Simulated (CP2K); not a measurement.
# SiH4O2 (SMILES O[SiH2]O), step by step

Wanted: a geometry optimisation (GFN2-xTB), then vibrational wavenumbers, then a saddle-point search of SiH4O2. 

Program for the calculation: CP2K 2026.2.

2 further runs of the same task are left out: 2 set aside as unsound or not needed.

### Step 1. Starting point

SiH4O2: 7 atoms, total charge 0, spin state singlet. SMILES: `O[SiH2]O`. All atoms were displaced at random from a relaxed shape. The run starts from this shape.

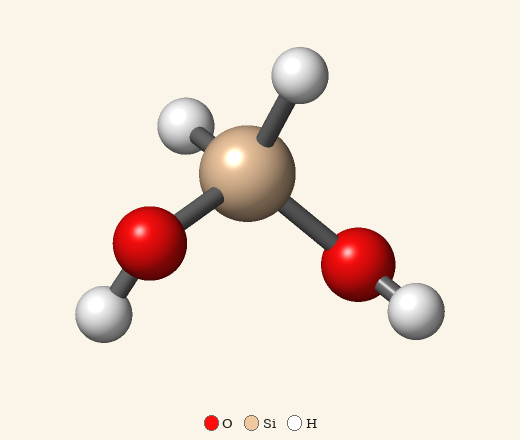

The structure, seen from a chosen angle (oxygen red, silicon light orange, hydrogen white).

### Step 2. A structure relaxation at GFN2-xTB (run 1)

The input, gas.inp:

```
&FORCE_EVAL
  METHOD Quickstep
  &DFT
    # Quickstep
    &QS
      METHOD XTB
      EPS_DEFAULT 1.0E-10
      &XTB
        GFN_TYPE TBLITE
        &TBLITE
          METHOD GFN2
        &END TBLITE
        CHECK_ATOMIC_CHARGES F
      &END XTB
    &END QS
    &POISSON
      PERIODIC NONE
      POISSON_SOLVER ANALYTIC
    &END POISSON
    &SCF
      SCF_GUESS ATOMIC
      EPS_SCF 1.0E-07
      MAX_SCF 150
      ADDED_MOS 2
      &DIAGONALIZATION
        ALGORITHM STANDARD
      &END DIAGONALIZATION
      &MIXING
        METHOD DIRECT_P_MIXING
        ALPHA 0.4
      &END MIXING
      &SMEAR ON
        METHOD FERMI_DIRAC
        ELECTRONIC_TEMPERATURE [K] 300
      &END SMEAR
    &END SCF
    &PRINT
      &MOMENTS
        PERIODIC F
        REFERENCE COM
        MAX_MOMENT 1
      &END MOMENTS
      &MULLIKEN OFF
      &END MULLIKEN
      &HIRSHFELD OFF
      &END HIRSHFELD
    &END PRINT
  &END DFT
  &SUBSYS
    # box in angstrom
    &CELL
      ABC 19.2 18.8 18.4
      PERIODIC NONE
    &END CELL
    &COORD
      O     -1.350615    -0.054906     0.230811
      Si     0.140034     0.439158    -0.013176
      O      1.161556    -0.763446    -0.242627
      H     -1.801000    -0.561935    -0.416519
      H      0.234998     1.270672    -1.169361
      H      0.432052     1.110410     1.273461
      H      1.353350    -1.483706     0.295723
    &END COORD
    &TOPOLOGY
      &CENTER_COORDINATES
      &END CENTER_COORDINATES
    &END TOPOLOGY
  &END SUBSYS
&END FORCE_EVAL

# ionic moves
&MOTION
  &GEO_OPT
    OPTIMIZER BFGS
    MAX_ITER 100
    MAX_FORCE 1.0E-04
    RMS_FORCE 6.7E-05
  &END GEO_OPT
  # extra output
  &PRINT
    &TRAJECTORY
      &EACH
        GEO_OPT 1
      &END EACH
    &END TRAJECTORY
    &FORCES ON
      &EACH
        GEO_OPT 1
      &END EACH
    &END FORCES
    &RESTART OFF
    &END RESTART
    &RESTART_HISTORY OFF
    &END RESTART_HISTORY
  &END PRINT
&END MOTION

&GLOBAL
  PROJECT_NAME gas
  RUN_TYPE GEO_OPT
  PRINT_LEVEL LOW
&END GLOBAL
```

Started as:

```
$ OMP_NUM_THREADS=1 cp2k.psmp gas.inp > gas.out
```

Standard output (excerpt; [...] marks lines left out):

```text
CP2K| version string:                                       CP2K version 2026.2
[...]
 GLOBAL| Method name                                                        CP2K
[...]
 GLOBAL| Run type                                                        GEO_OPT
[...]
                             - Atoms:                                          7
[...]
                             - Spherical basis functions:                     21
[...]
 Number of electrons:                                                         20
[...]
  *** SCF run converged in    16 steps ***
[...]
 ENERGY| Total FORCE_EVAL ( QS ) energy [hartree]            -11.995179204377951
[...]
 OPT| Step number                                                              0
[...]
 OPT| Total energy [hartree]                                      -11.9951792044
[...]
 OPT| Step number                                                              7
[...]
 OPT| Total energy [hartree]                                      -11.9996489322
[...]
 OPT| Step number                                                              8
[...]
 OPT| Total energy [hartree]                                      -11.9996494025
[...]
 ***                    GEOMETRY OPTIMIZATION COMPLETED                      ***
[...]
  *** SCF run converged in     1 steps ***
[...]
  Fermi energy:                                                -0.18643708972791
[...]
 TB_DIPOLE| Moment [Debye]         -0.17667327      -0.67464988      -0.02458643
 TB_DIPOLE| Derivative [a.u.]       0.00000000       0.00000000       0.00000000
 ENERGY| Total FORCE_EVAL ( QS ) energy [hartree]            -11.999649402462945
[...]
```

Run time: 1.6 s. Hardware: 1 thread of Intel Xeon Platinum 8259CL at 2.50GHz (Skylake/Cascade Lake), shared host; peak memory 0.19 GiB.

The path in brief:

```
step  energy from the first frame kept (eV)  largest force (eV/Å)
   1                                 0.0000                0.8084
   2                                -0.0235                0.3507
   3                                -0.0265                0.2217
   4                                -0.0281                0.0408
   5                                -0.0282                0.0370
   6                                -0.0283                0.0283
   7                                -0.0283                0.0171
   8                                -0.0283                0.0049
   9                                -0.0283                0.0049
```

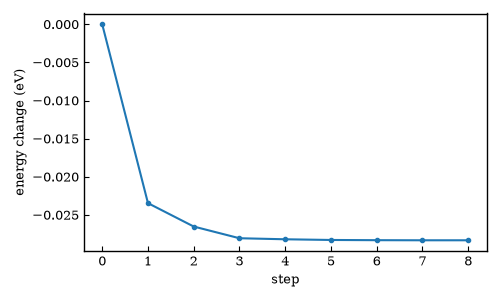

Energy along the run.

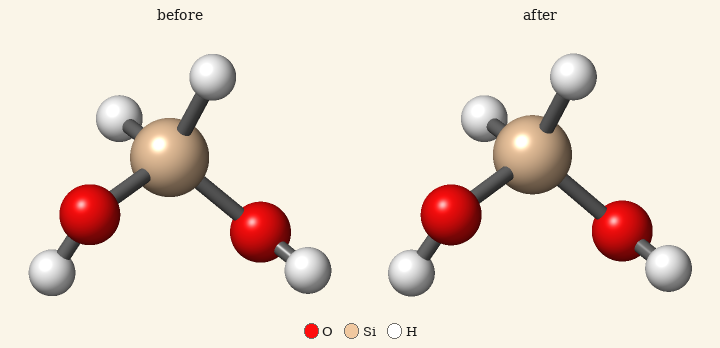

Before and after, at one scale.

After the run. Bond lengths: O1–Si2 1.628 Å, Si2–O3 1.628 Å, O1–H4 0.953 Å, Si2–H5 1.453 Å, Si2–H6 1.453 Å, O3–H7 0.953 Å. Angles: O1–Si2–O3 113.0°, O1–Si2–H5 112.9°, O1–Si2–H6 100.4°, O3–Si2–H5 100.4°, O3–Si2–H6 112.9°, Si2–O1–H4 121.8°, Si2–O3–H7 121.7°, H5–Si2–H6 117.8°.

### Step 3. The harmonic vibrations at GFN2-xTB (run 2)

The input, run.inp:

```
&GLOBAL
 PROJECT run
 RUN_TYPE VIBRATIONAL_ANALYSIS
 PRINT_LEVEL LOW
&END GLOBAL
&FORCE_EVAL
 METHOD QUICKSTEP
 &DFT
  CHARGE 0
  MULTIPLICITY 1
  &QS
   METHOD XTB
   EPS_DEFAULT 1.0E-10
   &XTB
    GFN_TYPE TBLITE
    &TBLITE
     METHOD GFN2
    &END TBLITE
    CHECK_ATOMIC_CHARGES F
   &END XTB
  &END QS
  &POISSON
   PERIODIC NONE
   POISSON_SOLVER ANALYTIC
  &END POISSON
  &SCF
   SCF_GUESS ATOMIC
   EPS_SCF 1.0E-08
   MAX_SCF 150
   ADDED_MOS 2
   &DIAGONALIZATION
    ALGORITHM STANDARD
   &END DIAGONALIZATION
   &MIXING
    METHOD DIRECT_P_MIXING
    ALPHA 0.4
   &END MIXING
   &SMEAR ON
    METHOD FERMI_DIRAC
    ELECTRONIC_TEMPERATURE [K] 300
   &END SMEAR
  &END SCF
  &PRINT
   &MOMENTS
    PERIODIC F
    REFERENCE COM
    MAX_MOMENT 1
   &END MOMENTS
   &MULLIKEN OFF
   &END MULLIKEN
   &HIRSHFELD OFF
   &END HIRSHFELD
  &END PRINT
 &END DFT
 &SUBSYS
  &CELL
   ABC [angstrom] 19.2 18.7 18.5
   PERIODIC NONE
  &END CELL
  &COORD
   O      8.451665     9.436680     9.402469
   Si     9.974189     9.962039     9.162616
   O     11.021073     8.756666     8.842468
   H      7.982922     8.937201     8.739554
   H     10.113290    10.758831     7.955480
   H     10.231829    10.610904    10.437039
   H     11.162178     8.039550     9.454330
  &END COORD
  &TOPOLOGY
   &CENTER_COORDINATES
   &END CENTER_COORDINATES
  &END TOPOLOGY
 &END SUBSYS
&END FORCE_EVAL
&VIBRATIONAL_ANALYSIS
 DX 0.01
 INTENSITIES T
 NPROC_REP 1
 &PRINT
  &PROGRAM_RUN_INFO ON
  &END PROGRAM_RUN_INFO
 &END PRINT
&END VIBRATIONAL_ANALYSIS
```

Started as:

```
$ OMP_NUM_THREADS=1 cp2k.psmp run.inp > run.out
```

Standard output (excerpt; [...] marks lines left out):

```text
CP2K| version string:                                       CP2K version 2026.2
[...]
 GLOBAL| Method name                                                        CP2K
[...]
 GLOBAL| Run type                                           VIBRATIONAL_ANALYSIS
[...]
                             - Atoms:                                          7
[...]
                             - Spherical basis functions:                     21
[...]
  Dipole moment [Debye]
    X=    0.00203923 Y=   -0.00168592 Z=    0.01456953     Total=     0.01480784
 VIB|
[...]
 VIB|Frequency (cm^-1)  2.3784582780E+02    2.4202448332E+02    3.3133810233E+02
 VIB|IR int (KM/Mole)   8.2202652376E+00    7.9711978126E+01    7.9735047355E+01
[...]
 VIB|Frequency (cm^-1)  8.5105580419E+02    9.2268220328E+02    2.3369126162E+03
 VIB|IR int (KM/Mole)   3.1964401394E+01    2.3514562989E+02    2.5814856096E+02
[...]
 VIB|Frequency (cm^-1)  2.3521729888E+03    3.6733141962E+03    3.6756761319E+03
 VIB|IR int (KM/Mole)   9.2052508431E+01    1.4553345398E+02    1.0452524700E+02
[...]
```

Run time: 4.8 s. Hardware: 1 thread of Intel Xeon Platinum 8259CL at 2.50GHz (Skylake/Cascade Lake), shared host; peak memory 0.2 GiB.

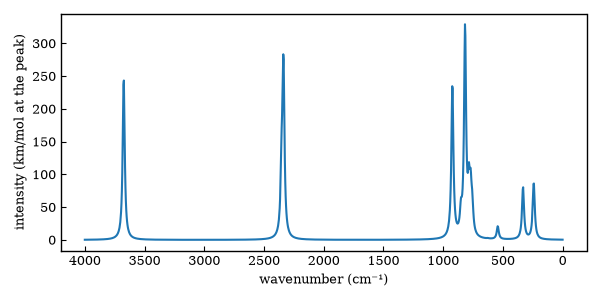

Harmonic infrared spectrum, unscaled, lines broadened by 10 cm⁻¹.

(Continued in part 2 of 2.)
